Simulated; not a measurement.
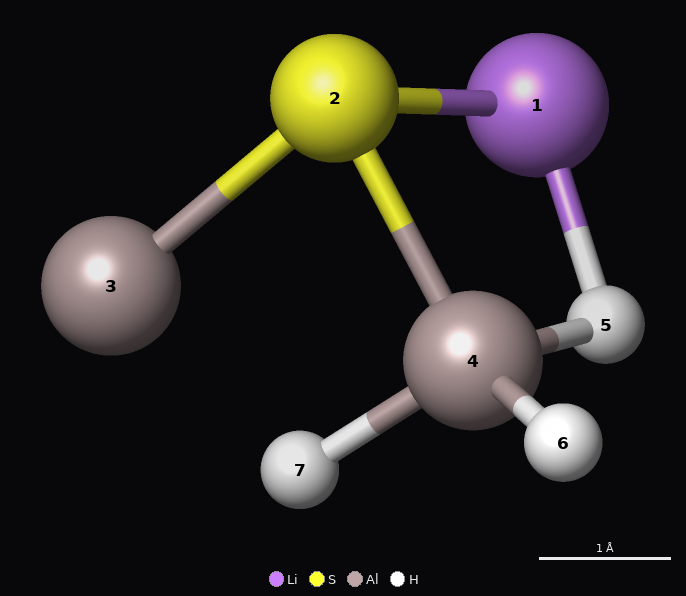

Numbered structure. The geometry was computed by an optimisation with PBE0-D4/def2-TZVP. No frequency run is at hand to confirm it as a minimum.

Give these bond angles: S2–Li1–H5, Li1–S2–Al3, Li1–S2–Al4, Al3–S2–Al4, S2–Al4–H5, S2–Al4–H6, S2–Al4–H7, H5–Al4–H6, H5–Al4–H7, H6–Al4–H7, Li1–H5–Al4.

| angle | degrees |
| --- | --- |
| S2–Li1–H5 | 95.7 |
| Li1–S2–Al3 | 105.9 |
| Li1–S2–Al4 | 69.4 |
| Al3–S2–Al4 | 78.1 |
| S2–Al4–H5 | 98.6 |
| S2–Al4–H6 | 122.8 |
| S2–Al4–H7 | 94.5 |
| H5–Al4–H6 | 115.3 |
| H5–Al4–H7 | 106.8 |
| H6–Al4–H7 | 115.6 |
| Li1–H5–Al4 | 96.3 |

The PBE0-D4/def2-TZVP run behind this (7 atoms in its input) took 12 s of wall time on 2 threads of Intel Xeon Platinum 8488C. The host was shared, and the program was a development build.
